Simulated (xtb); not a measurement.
**CH3ClF2Ti (SMILES [CH3][Ti]([F])([F])[Cl]): GFN2-xTB**

Wanted: an optimisation with harmonic vibrations of CH3ClF2Ti. 

The calculation is run with xtb 6.7.1.

2 further runs of the same task are left out: 2 set aside as unsound or not needed.

### 1 Starting point

CH3ClF2Ti: 8 atoms, total charge 0, spin state singlet. SMILES: `[CH3][Ti]([F])([F])[Cl]`. All atoms were displaced at random from a relaxed shape. The run starts from this shape.

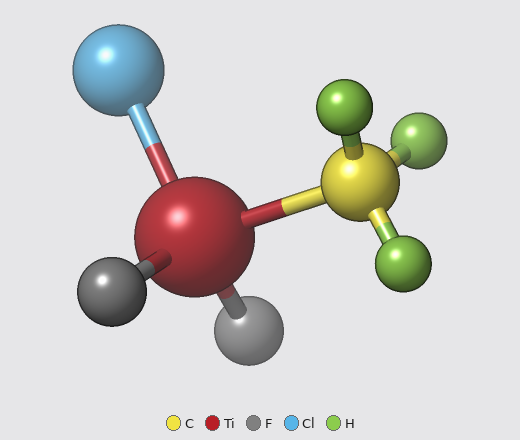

Viewed from a chosen angle; carbon yellow, titanium red, fluorine grey, chlorine blue, hydrogen green.

### 2 An optimisation with harmonic vibrations at GFN2-xTB

input.xyz

```xyz
8

C     -0.89214    -0.17930     0.50154
Ti     0.81323     0.03459    -0.58256
F      1.91208    -0.99291     0.28734
F      0.26705    -0.25837    -2.14673
Cl     1.37655     2.01797    -0.28655
H     -1.25798    -1.18069     0.36549
H     -0.66008     0.03731     1.52563
H     -1.61859     0.55191     0.22203
```

Started as:

```console
$ xtb input.xyz --gfn 2 --ohess extreme --parallel 1 > out.txt
```

Output:

```text
* xtb version 6.7.1
[...]
          :  # basis functions                  35          :
[...]
          :  # electrons                        32          :
[...]
          :  Hamiltonian                  GFN2-xTB          :
[...]
          :  net charge                          0          :
          :  unpaired electrons                  0          :
[...]
   *** convergence criteria satisfied after 13 iterations ***
[...]
   *** GEOMETRY OPTIMIZATION CONVERGED AFTER 27 ITERATIONS ***
[...]
   *** convergence criteria satisfied after 3 iterations ***
[...]
         ::                     SUMMARY                     ::
         :::::::::::::::::::::::::::::::::::::::::::::::::::::
         :: total energy             -19.533342224406 Eh    ::
         :: gradient norm              0.000017195368 Eh/a0 ::
         :: HOMO-LUMO gap              2.634539759324 eV    ::
         ::.................................................::
         :: SCC energy               -19.624839038281 Eh    ::
         :: -> isotropic ES            0.064434828314 Eh    ::
         :: -> anisotropic ES         -0.002460241449 Eh    ::
         :: -> anisotropic XC          0.000044491994 Eh    ::
         :: -> dispersion             -0.004025796907 Eh    ::
         :: repulsion energy           0.091496813875 Eh    ::
         :: add. restraining           0.000000000000 Eh    ::
         :: total charge               0.000000000000 e     ::
         :::::::::::::::::::::::::::::::::::::::::::::::::::::
[...]
        16        2.0000           -0.4151621             -11.2971 (HOMO)
        17                         -0.3183445              -8.6626 (LUMO)
[...]
     #   Z          covCN         q      C6AA      α(0)
     1   6 C        3.601    -0.278    26.908     7.503
     2  22 Ti       2.922     1.062   102.499    24.723
     3   9 F        0.664    -0.398    13.524     4.341
     4   9 F        0.664    -0.398    13.524     4.341
     5  17 Cl       0.760    -0.278   107.810    15.883
     6   1 H        0.924     0.097     1.815     2.107
     7   1 H        0.924     0.097     1.815     2.107
     8   1 H        0.924     0.097     1.816     2.107
[...]
     #   Z sym  total        # sym  WBO       # sym  WBO       # sym  WBO
 ---------------------------------------------------------------------------
     1   6 C    3.916 --     2 Ti   1.085     6 H    0.911     7 H    0.908
                             8 H    0.908
     2  22 Ti   4.377 --     5 Cl   1.153     1 C    1.085     4 F    0.957
                             3 F    0.957
     3   9 F    1.057 --     2 Ti   0.957
     4   9 F    1.057 --     2 Ti   0.957
     5  17 Cl   1.274 --     2 Ti   1.153
     6   1 H    0.991 --     1 C    0.911
     7   1 H    0.991 --     1 C    0.908
     8   1 H    0.991 --     1 C    0.908
 ---------------------------------------------------------------------------
[...]
molecular dipole:
                 x           y           z       tot (Debye)
 q only:       -0.885      -0.129       0.553
   full:       -0.477      -0.398       0.192       1.653
molecular quadrupole (traceless):
[...]
 projected vibrational frequencies (cm⁻¹)
eigval :       -0.00    -0.00    -0.00     0.00     0.00     0.00
eigval :       79.52   144.33   145.89   152.11   171.27   177.09
eigval :      391.86   521.17   546.54   567.68   600.52   670.11
eigval :     1205.24  1438.18  1440.39  2904.15  2904.85  2909.29
 reduced masses (amu)
   1: 29.96   2: 26.75   3: 28.37   4: 32.05   5: 30.49   6: 15.93   7:  1.33   8: 21.99
   9: 27.09  10: 25.17  11: 23.93  12: 16.45  13: 35.24  14: 18.90  15: 15.34  16:  6.72
  17: 14.60  18: 26.90  19:  3.22  20:  1.74  21:  1.74  22:  1.93  23:  1.70  24:  1.51
[...]
         ::                  THERMODYNAMIC                  ::
         :::::::::::::::::::::::::::::::::::::::::::::::::::::
         :: total free energy         -19.527776402829 Eh   ::
         ::.................................................::
         :: total energy              -19.533342224407 Eh   ::
         :: zero point energy           0.038660954225 Eh   ::
         :: G(RRHO) w/o ZPVE           -0.033095132647 Eh   ::
         :: G(RRHO) contrib.            0.005565821578 Eh   ::
         :::::::::::::::::::::::::::::::::::::::::::::::::::::
[...]
          | TOTAL ENERGY              -19.533342224407 Eh   |
          | TOTAL ENTHALPY            -19.485770790654 Eh   |
          | TOTAL FREE ENERGY         -19.527776402829 Eh   |
          | GRADIENT NORM               0.000017208265 Eh/α |
[...]
```

Standard error:

```text
normal termination of xtb
```

It also wrote xtbopt.xyz:

```text
8
 energy: -19.533342224406 gnorm: 0.000017195368 xtb: 6.7.1
C           -0.88035213082850       -0.16734699307597        0.51694848390461
Ti           0.84508311739627        0.01170538097553       -0.58429524747017
F            1.91748714756294       -1.01703783406193        0.24360904434075
F            0.29375531620427       -0.23949770735146       -2.17384682473039
Cl           1.37099853448482        2.04899634408645       -0.28202156301942
H           -1.28065085238523       -1.18794922552702        0.43402026335531
H           -0.68316601451282        0.04474867355805        1.57784521919936
H           -1.64303535544366        0.53689147629299        0.15393078019146
```

Wall time 0.32 s (1 thread of Intel Xeon Platinum 8488C (Sapphire Rapids), shared host).

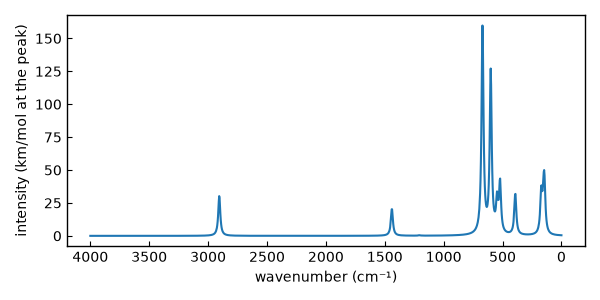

Harmonic infrared spectrum, unscaled, lines broadened by 10 cm⁻¹.

### 3 What came out

Level: GFN2-xTB.

| quantity | value |
| --- | --- |
| total energy at the end | -19.53334 Eh |
| dipole moment | 1.65 D |
| HOMO energy | -11.30 eV |
| LUMO energy | -8.66 eV |
| HOMO–LUMO gap | 2.63 eV |
| dispersion energy | -10.57 kJ/mol |
| mean polarisability (D4 model) | 63.1 bohr³ |
| lowest harmonic wavenumber | 80 cm⁻¹ |
| highest harmonic wavenumber | 2909 cm⁻¹ |
| zero-point energy | 101.5 kJ/mol |

What this shows: At the final geometry: Bond lengths: C1–Ti2 2.055 Å, Ti2–F3 1.701 Å, Ti2–F4 1.701 Å, Ti2–Cl5 2.126 Å, C1–H6 1.099 Å, C1–H7 1.100 Å, C1–H8 1.100 Å. Some angles: C1–Ti2–F3 102.5°, C1–Ti2–F4 102.5°, C1–Ti2–Cl5 102.4°, F3–Ti2–F4 124.7°, F3–Ti2–Cl5 110.8°, F4–Ti2–Cl5 110.8°, Ti2–C1–H6 110.3°, Ti2–C1–H7 110.5°, Ti2–C1–H8 110.5°, H6–C1–H7 108.5°. All 18 modes are real, so the shape is a minimum at this level. Mulliken charges run from -0.40 on F3 to +1.06 on Ti2.
